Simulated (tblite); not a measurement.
# Run report: C$_{4}$H$_{11}$FO$_{2}$Si$_{2}$, geometry relaxation (part 1 of 4)

The run: geometry relaxation of C$_{4}$H$_{11}$FO$_{2}$Si$_{2}$. Method and program: GFN2-xTB geometry optimisation, gas phase (tblite 0.8.0).

It belongs to a series of runs on one base structure; here: O inserted into a C-Si bond.

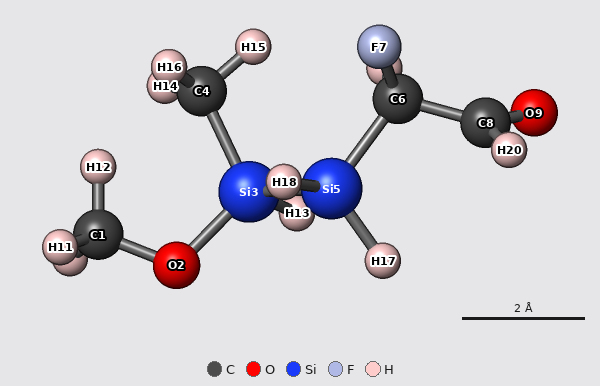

Figure 1. The structure as given in the input (ball-and-stick view, seen at a tilt; atoms are numbered from 1 in the order of the input).

**Key numbers**

| quantity | value |
| --- | --- |
| outcome | converged |
| total energy | −830.0191 eV |
| hardware | 1 CPU thread, shared host |
| wall time | 1.9 s |
| peak memory | 0.18 GiB |

**Input**
```
{"job": {"kind": "relax", "xc": "GFN2-xTB", "basis": "xTB"}, "charge": 0, "multiplicity": 1}
C     -3.113900    -0.020500    -1.285100
O     -1.934800     0.579900    -1.731000
Si    -0.759800     0.680000    -0.479300
C     -1.343800    -0.200900     1.041100
Si     1.150000    -0.224100    -1.193500
C      2.277100    -0.314300     0.271900
F      2.499800    -1.664200     0.502100
C      3.604000     0.314000    -0.052100
O      4.027800     1.273100     0.576300
H     -3.945900     0.728400    -1.205300
H     -3.388500    -0.880000    -1.935000
H     -3.007400    -0.443000    -0.253900
H     -0.527200     2.101100    -0.165600
H     -2.226800     0.251000     1.520100
H     -0.520700    -0.083900     1.811400
H     -1.457500    -1.293900     0.935100
H      1.740400     0.702100    -2.152800
H      0.891800    -1.553100    -1.730400
H      1.789700     0.120700     1.155100
H      4.240400    -0.061800    -0.861100
```

The first line tells a small driver script what to run in tblite; the rest is the geometry in Å.

Command:
```bash
OMP_NUM_THREADS=1 python <driver script> task.json out
```

**Output**
```
step      E/eV     max force
  0    -828.73324    2.516
  1    -829.04359    2.800
  2    -829.15408    1.687
  3    -829.24156    0.656
  4    -829.34378    0.789
  5    -829.39555    0.787
  6    -829.46390    0.565
  7    -829.50950    0.539
  8    -829.56714    0.570
  9    -829.61525    0.547
 10    -829.65324    0.477
 11    -829.67767    0.417
 12    -829.69418    0.298
 13    -829.70751    0.260
 14    -829.71922    0.263
 15    -829.72909    0.236
 16    -829.73805    0.186
 17    -829.74750    0.227
 18    -829.75986    0.269
 19    -829.77568    0.266
 20    -829.79358    0.339
 21    -829.81188    0.316
 22    -829.82756    0.297
 23    -829.83659    0.173
 24    -829.84187    0.271
 25    -829.84619    0.339
 26    -829.85218    0.287
 27    -829.85889    0.279
 28    -829.86879    0.144
 29    -829.87335    0.154
 30    -829.87887    0.151
 31    -829.88181    0.135
 32    -829.88480    0.175
 33    -829.88707    0.098
 34    -829.88933    0.085
 35    -829.89028    0.075
 36    -829.89210    0.100
 37    -829.89324    0.102
 38    -829.89456    0.124
 39    -829.89585    0.138
 40    -829.89741    0.128
 41    -829.89912    0.148
 42    -829.90107    0.128
 43    -829.90304    0.114
 44    -829.90476    0.122
 45    -829.90611    0.096
 46    -829.90741    0.114
 47    -829.90898    0.100
 48    -829.91082    0.084
 49    -829.91247    0.106
 50    -829.91366    0.094
 51    -829.91455    0.075
 52    -829.91514    0.073
 53    -829.91589    0.052
 54    -829.91653    0.047
 55    -829.91694    0.050
 56    -829.91751    0.071
 57    -829.91813    0.065
 58    -829.91880    0.055
 59    -829.91947    0.064
 60    -829.92022    0.060
 61    -829.92096    0.055
 62    -829.92154    0.048
 63    -829.92194    0.047
 64    -829.92226    0.038
 65    -829.92255    0.044
 66    -829.92285    0.040
 67    -829.92315    0.034
 68    -829.92344    0.038
 69    -829.92373    0.048
 70    -829.92399    0.047
 71    -829.92419    0.030
 72    -829.92432    0.027
 73    -829.92443    0.025
 74    -829.92453    0.022
 75    -829.92462    0.021
 76    -829.92471    0.020
 77    -829.92482    0.022
 78    -829.92493    0.025
 79    -829.92504    0.024
 80    -829.92512    0.021
 81    -829.92519    0.020
 82    -829.92529    0.027
 83    -829.92543    0.030
 84    -829.92556    0.027
 85    -829.92568    0.022
 86    -829.92578    0.026
 87    -829.92590    0.029
 88    -829.92604    0.030
 89    -829.92621    0.026
 90    -829.92637    0.026
 91    -829.92655    0.030
 92    -829.92681    0.044
 93    -829.92719    0.058
 94    -829.92763    0.052
 95    -829.92796    0.042
 96    -829.92817    0.030
 97    -829.92835    0.034
 98    -829.92854    0.036
 99    -829.92872    0.026
100    -829.92886    0.024
101    -829.92897    0.024
102    -829.92907    0.024
103    -829.92917    0.020
104    -829.92927    0.018
105    -829.92936    0.017
106    -829.92945    0.017
107    -829.92953    0.023
108    -829.92963    0.024
109    -829.92974    0.029
110    -829.92988    0.032
111    -829.93007    0.031
112    -829.93029    0.034
113    -829.93049    0.027
114    -829.93065    0.025
115    -829.93079    0.024
116    -829.93093    0.026
117    -829.93106    0.032
118    -829.93119    0.024
119    -829.93129    0.023
120    -829.93139    0.034
121    -829.93152    0.025
122    -829.93179    0.032
123    -829.93198    0.028
124    -829.93219    0.024
125    -829.93236    0.029
126    -829.93254    0.034
127    -829.93278    0.040
128    -829.93311    0.054
129    -829.93374    0.106
130    -829.93449    0.105
131    -829.93568    0.069
132    -829.93648    0.253
133    -829.93762    0.062
134    -829.93855    0.068
135    -829.93994    0.159
136    -829.94055    0.077
137    -829.94126    0.054
138    -829.94176    0.154
139    -829.94207    0.056
140    -829.94238    0.054
141    -829.94288    0.093
142    -829.94333    0.091
143    -829.94432    0.107
144    -829.94509    0.103
145    -829.94506    0.231
146    -829.94618    0.063
147    -829.94663    0.083
148    -829.94767    0.106
149    -829.94883    0.258
150    -829.95022    0.089
151    -829.95250    0.136
152    -829.95507    0.084
153    -829.95358    0.551
154    -829.95768    0.160
155    -829.95919    0.109
156    -829.96276    0.376
157    -829.96479    0.092
158    -829.96710    0.115
159    -829.97008    0.145
160    -829.96524    0.397
161    -829.97268    0.318
162    -829.97383    0.149
163    -829.97608    0.121
164    -829.97776    0.134
165    -829.97940    0.106
166    -829.98303    0.113
167    -829.98521    0.204
168    -829.98629    0.466
169    -829.98688    0.285
170    -829.99137    0.111
171    -829.99302    0.289
172    -829.99465    0.216
173    -829.99806    0.107
174    -829.99956    0.108
175    -830.00065    0.153
176    -830.00187    0.118
177    -830.00337    0.117
178    -830.00450    0.117
179    -830.00555    0.168
180    -830.00652    0.075
181    -830.00743    0.053
182    -830.00830    0.072
183    -830.00914    0.060
184    -830.00991    0.113
185    -830.01046    0.080
186    -830.01095    0.056
187    -830.01136    0.049
188    -830.01173    0.048
189    -830.01203    0.045
190    -830.01229    0.031
191    -830.01250    0.028
192    -830.01270    0.028
193    -830.01289    0.026
194    -830.01304    0.029
195    -830.01317    0.023
196    -830.01328    0.018
197    -830.01338    0.021
198    -830.01350    0.025
199    -830.01363    0.029
200    -830.01377    0.030
201    -830.01393    0.028
202    -830.01413    0.033
203    -830.01440    0.044
204    -830.01473    0.047
205    -830.01504    0.042
206    -830.01528    0.034
207    -830.01546    0.030
208    -830.01566    0.030
209    -830.01586    0.027
210    -830.01603    0.035
211    -830.01617    0.041
212    -830.01631    0.046
213    -830.01648    0.044
214    -830.01668    0.034
215    -830.01689    0.029
216    -830.01709    0.034
217    -830.01729    0.033
218    -830.01747    0.027
219    -830.01762    0.033
220    -830.01775    0.035
221    -830.01788    0.034
222    -830.01805    0.035
223    -830.01821    0.027
224    -830.01834    0.027
225    -830.01843    0.026
226    -830.01852    0.021
227    -830.01862    0.027
228    -830.01871    0.025
229    -830.01879    0.024
230    -830.01884    0.020
231    -830.01890    0.021
232    -830.01896    0.022
233    -830.01900    0.016
234    -830.01903    0.012
235    -830.01905    0.010
```

**Trajectory as extended XYZ (Å, eV, eV/Å), 40 of the 236 frames kept, from step=0 to step=235**
```
20
Properties=species:S:1:pos:R:3:forces:R:3 step=0 energy=-828.73324
C    -3.1139   -0.0205   -1.2851   -1.2240  -0.4800   0.5510
O    -1.9348    0.5799   -1.7310    1.1180  -0.1910   1.9420
Si   -0.7598    0.6800   -0.4793   -1.1570   1.2460  -1.8540
C    -1.3438   -0.2009    1.0411    0.6860  -0.3780   2.2350
Si    1.1500   -0.2241   -1.1935   -0.8500   0.0450  -1.8770
C     2.2771   -0.3143    0.2719    1.4530  -0.3280   0.4660
F     2.4998   -1.6642    0.5021   -0.0990  -0.1810   0.2390
C     3.6040    0.3140   -0.0521    0.5130   1.6350   1.6450
O     4.0278    1.2731    0.5763   -0.6090  -0.7800  -0.7670
H    -3.9459    0.7284   -1.2053    0.6000  -0.5730  -0.4560
H    -3.3885   -0.8800   -1.9350    0.0390   0.7490   0.0810
H    -3.0074   -0.4430   -0.2539   -0.3350   0.2630  -1.0310
H    -0.5272    2.1011   -0.1656   -0.3210   0.0470   0.0600
H    -2.2268    0.2510    1.5201    0.2910  -0.3760  -0.2220
H    -0.5207   -0.0839    1.8114   -0.8310  -0.1540  -0.6110
H    -1.4575   -1.2939    0.9351   -0.1470   0.5670   0.0100
H     1.7404    0.7021   -2.1528    0.2680  -0.1220  -0.2230
H     0.8918   -1.5531   -1.7304    0.4570  -0.2490  -0.1340
H     1.7897    0.1207    1.1551    0.5980  -0.1560   0.0770
H     4.2404   -0.0618   -0.8611   -0.4490  -0.5880  -0.1310
20
Properties=species:S:1:pos:R:3:forces:R:3 step=6 energy=-829.46390
C    -3.1773   -0.0447   -1.2699   -0.1050   0.0210  -0.0450
O    -1.9458    0.5322   -1.5915    0.2960   0.0970   0.0940
Si   -0.7803    0.7555   -0.4685    0.0530   0.0290  -0.1870
C    -1.2941   -0.1736    1.0993    0.0700  -0.1010   0.5510
Si    1.1136   -0.2099   -1.3011    0.3880  -0.0430   0.1200
C     2.3320   -0.3392    0.2560    0.0090   0.0520   0.2120
F     2.5018   -1.6952    0.5202    0.0880   0.1150  -0.2700
C     3.6363    0.3397    0.0172   -0.3910  -0.1570  -0.3580
O     4.0080    1.3477    0.5575   -0.1150  -0.1820  -0.2120
H    -3.9498    0.7217   -1.2856   -0.1200   0.0080  -0.0190
H    -3.4075   -0.8207   -1.9967   -0.0430  -0.0080  -0.0950
H    -3.1031   -0.4784   -0.2776   -0.4740  -0.1390  -0.0820
H    -0.6027    2.1736   -0.1462   -0.2130   0.1440   0.0330
H    -2.2126    0.2131    1.5318    0.0250   0.1740   0.1270
H    -0.5190   -0.0944    1.8616   -0.1360  -0.0270  -0.0090
H    -1.4698   -1.2363    0.9373    0.1820  -0.0090  -0.1010
H     1.8144    0.6894   -2.2388    0.0070  -0.2920  -0.0300
H     0.9897   -1.6120   -1.7735    0.2650   0.3050  -0.0110
H     1.8953    0.0796    1.1610   -0.2190   0.0200   0.1660
H     4.1656   -0.1373   -0.8246    0.4330  -0.0080   0.1180
20
Properties=species:S:1:pos:R:3:forces:R:3 step=12 energy=-829.69418
C    -3.2276   -0.0455   -1.2939   -0.1200  -0.0240  -0.0310
O    -1.9543    0.4931   -1.4838    0.1470   0.0390  -0.1130
Si   -0.7610    0.7940   -0.4143   -0.1430  -0.1140   0.0640
C    -1.2578   -0.1450    1.1765    0.0730  -0.0090   0.1200
Si    1.1640   -0.1762   -1.2940   -0.1890   0.1100   0.0680
C     2.3313   -0.3491    0.2802    0.1340  -0.0460  -0.0810
F     2.5341   -1.7100    0.4477   -0.0570  -0.0300   0.0100
C     3.6101    0.3214   -0.0206    0.0690  -0.0730   0.1480
O     3.9442    1.3756    0.4520    0.0010   0.2270  -0.1930
H    -3.9858    0.7321   -1.3518   -0.0310   0.2080  -0.0300
H    -3.4242   -0.7736   -2.0764    0.0430  -0.0900  -0.1740
H    -3.3253   -0.5420   -0.3322    0.0470  -0.0320   0.1060
H    -0.7339    2.2460   -0.1282   -0.0060  -0.1290  -0.0390
H    -2.1873    0.2399    1.5968    0.0940  -0.0260  -0.0100
H    -0.5110   -0.1097    1.9654   -0.0410   0.0220  -0.0560
H    -1.4152   -1.1950    0.9257    0.0080   0.0380   0.1140
H     1.8892    0.5876   -2.3238   -0.0040   0.0120   0.0910
H     1.1625   -1.5622   -1.8120   -0.0120   0.1240   0.0780
H     1.9023    0.0424    1.2124    0.0310  -0.1630  -0.1750
H     4.2405   -0.2132   -0.7577   -0.0430  -0.0450   0.1030
20
Properties=species:S:1:pos:R:3:forces:R:3 step=18 energy=-829.75986
C    -3.2559   -0.0428   -1.3262    0.1490   0.0490  -0.0530
O    -1.9554    0.4651   -1.4946   -0.0140  -0.0960   0.1220
Si   -0.7952    0.7682   -0.3919    0.0320   0.0460   0.0490
C    -1.2428   -0.1503    1.2268   -0.0120   0.0750  -0.1810
Si    1.1555   -0.1308   -1.2592   -0.1010   0.0190  -0.0220
C     2.3619   -0.3689    0.2682   -0.0910   0.0030   0.0540
F     2.5319   -1.7341    0.4097    0.1300  -0.0390  -0.0630
C     3.6228    0.3206   -0.0205    0.0810   0.0030  -0.0370
O     3.9057    1.4399    0.3265   -0.1490  -0.0130  -0.0910
H    -3.9783    0.7789   -1.3861    0.0730  -0.1470  -0.0500
H    -3.4230   -0.7610   -2.1342   -0.1340   0.1050   0.0900
H    -3.3711   -0.5474   -0.3604    0.0170   0.0880  -0.1890
H    -0.7763    2.2214   -0.1354   -0.0230  -0.0510   0.0110
H    -2.1681    0.2484    1.6367    0.0150  -0.0830   0.0970
H    -0.4864   -0.0958    2.0023   -0.0190   0.0320  -0.0420
H    -1.3969   -1.2003    0.9827   -0.0330  -0.0310   0.1740
H     1.8968    0.5804   -2.2965    0.0610   0.2560  -0.0570
H     1.1872   -1.4962   -1.7849   -0.1130  -0.2160  -0.0420
H     1.8970   -0.0210    1.1864    0.0140   0.0910   0.1860
H     4.2854   -0.2637   -0.6816    0.1160  -0.0920   0.0410
20
Properties=species:S:1:pos:R:3:forces:R:3 step=24 energy=-829.84187
C    -3.2538   -0.0269   -1.3892   -0.0270  -0.0110   0.0160
O    -1.9226    0.3974   -1.5041   -0.0720  -0.1090  -0.0320
Si   -0.8156    0.7378   -0.3592   -0.0110  -0.0180  -0.0800
C    -1.2388   -0.1572    1.2765   -0.0350  -0.0070   0.0620
Si    1.1507   -0.0955   -1.2515    0.0340  -0.0630   0.0020
C     2.3793   -0.3927    0.2636   -0.0280  -0.0300  -0.0490
F     2.5835   -1.7586    0.3404    0.0300  -0.0080   0.0810
C     3.6263    0.3101   -0.0460    0.0240   0.1990   0.0130
O     3.8023    1.4966    0.1049   -0.0180  -0.2620  -0.0660
H    -3.9441    0.8175   -1.4599    0.1180   0.0680   0.0260
H    -3.4789   -0.7193   -2.2029    0.1080   0.0130  -0.0080
H    -3.4157   -0.5336   -0.4370   -0.0490   0.0000  -0.0170
H    -0.8384    2.1915   -0.1288   -0.0340   0.0170   0.0890
H    -2.1469    0.2277    1.7301   -0.0800   0.0910   0.0180
H    -0.4539   -0.0498    2.0151    0.0780   0.0490   0.0540
H    -1.3901   -1.2248    1.1348    0.0400  -0.0370  -0.1080
H     1.9009    0.6941   -2.2444   -0.1110  -0.0370   0.0830
H     1.1391   -1.4788   -1.7579   -0.0280   0.0330  -0.1190
H     1.9268   -0.0809    1.2076    0.0970   0.0110  -0.0440
H     4.3847   -0.3440   -0.5242   -0.0350   0.1020   0.0800
20
Properties=species:S:1:pos:R:3:forces:R:3 step=30 energy=-829.87887
C    -3.2636   -0.0211   -1.4339    0.0310  -0.0080  -0.0130
O    -1.9023    0.2853   -1.4909    0.1400  -0.0180   0.0330
Si   -0.8446    0.7138   -0.3337    0.0620  -0.0180   0.0820
C    -1.2347   -0.1432    1.3336    0.0420   0.0050   0.0260
Si    1.1266   -0.1018   -1.2335    0.0300  -0.0470   0.0090
C     2.3909   -0.4261    0.2415    0.0650  -0.0070   0.0150
F     2.6461   -1.7833    0.3287   -0.0620   0.0070   0.0340
C     3.6260    0.3032   -0.0724   -0.0350  -0.1030  -0.0200
O     3.7244    1.5025   -0.0814    0.0490   0.1410   0.0220
H    -3.8655    0.8858   -1.5087   -0.0020   0.0210  -0.0320
H    -3.4775   -0.6795   -2.2741   -0.1180   0.0010  -0.0640
H    -3.5147   -0.5345   -0.5058   -0.0070  -0.0040   0.0470
H    -0.9257    2.1641   -0.0755   -0.0230   0.0030  -0.0190
H    -2.1388    0.2447    1.8032    0.0450  -0.0750  -0.0690
H    -0.4261   -0.0002    2.0469   -0.0530  -0.0080  -0.0110
H    -1.3542   -1.2183    1.1959   -0.0430   0.0820   0.0460
H     1.8598    0.7485   -2.1867   -0.1040  -0.0410   0.0540
H     1.1177   -1.4522   -1.8270   -0.0140   0.0450  -0.0330
H     1.9934   -0.1167    1.2108   -0.0790  -0.0060  -0.0680
H     4.4578   -0.3603   -0.3692    0.0750   0.0290  -0.0390
20
Properties=species:S:1:pos:R:3:forces:R:3 step=36 energy=-829.89210
C    -3.2518   -0.0206   -1.4457    0.0060   0.0240   0.0060
O    -1.8765    0.2370   -1.4812   -0.0010  -0.0400  -0.0100
Si   -0.8367    0.7039   -0.3198   -0.0900  -0.0230   0.0360
C    -1.2287   -0.1400    1.3496   -0.0140  -0.0100   0.0160
Si    1.1194   -0.1214   -1.2205    0.0100   0.0030  -0.0240
C     2.4038   -0.4353    0.2340    0.0290   0.0080   0.0150
F     2.6484   -1.7916    0.3452    0.0140   0.0240  -0.0030
C     3.6364    0.3026   -0.0792   -0.0060   0.0290  -0.0240
O     3.7154    1.5054   -0.1143   -0.0100  -0.0640   0.0410
H    -3.8240    0.9059   -1.5250    0.0430   0.0430   0.0180
H    -3.4998   -0.6601   -2.2942    0.0320   0.0010   0.0110
H    -3.5290   -0.5270   -0.5193   -0.0080   0.0070  -0.0160
H    -0.9501    2.1549   -0.0674    0.0020  -0.0230  -0.0430
H    -2.1415    0.2399    1.8037    0.0190   0.0130   0.0020
H    -0.4252    0.0119    2.0651   -0.0620  -0.0260   0.0270
H    -1.3556   -1.2132    1.2184    0.0290   0.0010   0.0330
H     1.8120    0.7613   -2.1596    0.0170   0.0500  -0.0590
H     1.0997   -1.4436   -1.8641    0.0140  -0.0380   0.0020
H     1.9859   -0.1155    1.1910   -0.0010   0.0240  -0.0190
H     4.4926   -0.3440   -0.3490   -0.0220  -0.0020  -0.0110
```

Hardware: one thread of Arm Neoverse V2. The machine was shared with other jobs.
